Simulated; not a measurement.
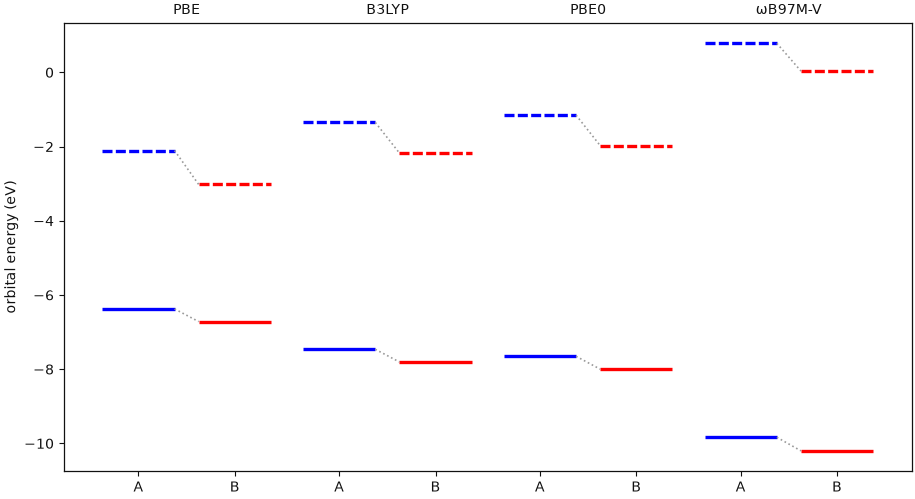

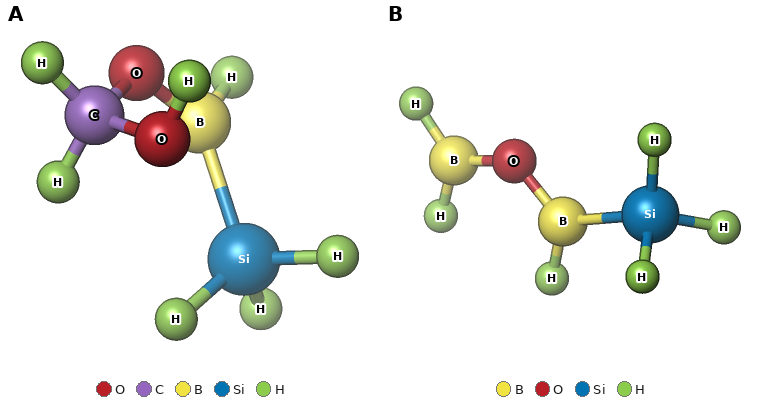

One change: A, CH₇BO₂Si (SMILES OCOB[SiH3]), becomes B, B₂SiH₆O (SMILES BOB[SiH3]). CH₃O (bound through C) on O is replaced by BH₂. HOMO (solid) and LUMO (dashed) computed in def2-TZVPP at PBE0-D4/def2-TZVP geometries, both minima by their frequencies, gas phase. Empty levels above zero depend strongly on the basis.

What does the change do to HOMO and LUMO?

Answer. PBE: the HOMO falls by 0.34 eV, the LUMO falls by 0.91 eV, and the separation goes from 4.27 to 3.70 eV. B3LYP: the HOMO falls by 0.34 eV, the LUMO falls by 0.82 eV, and the separation goes from 6.11 to 5.63 eV. PBE0: the HOMO falls by 0.35 eV, the LUMO falls by 0.82 eV, and the separation goes from 6.50 to 6.03 eV. ωB97M-V: the HOMO falls by 0.37 eV, the LUMO falls by 0.75 eV, and the separation goes from 10.62 to 10.24 eV.

Do the functionals agree on the effect?

Answer. They agree on the direction for both levels; the HOMO shift lies between −0.37 and −0.34 eV and the LUMO shift between −0.91 and −0.75 eV, while the separations themselves differ by up to 6.5 eV between functionals.

Caveats: one conformer of each flexible molecule.
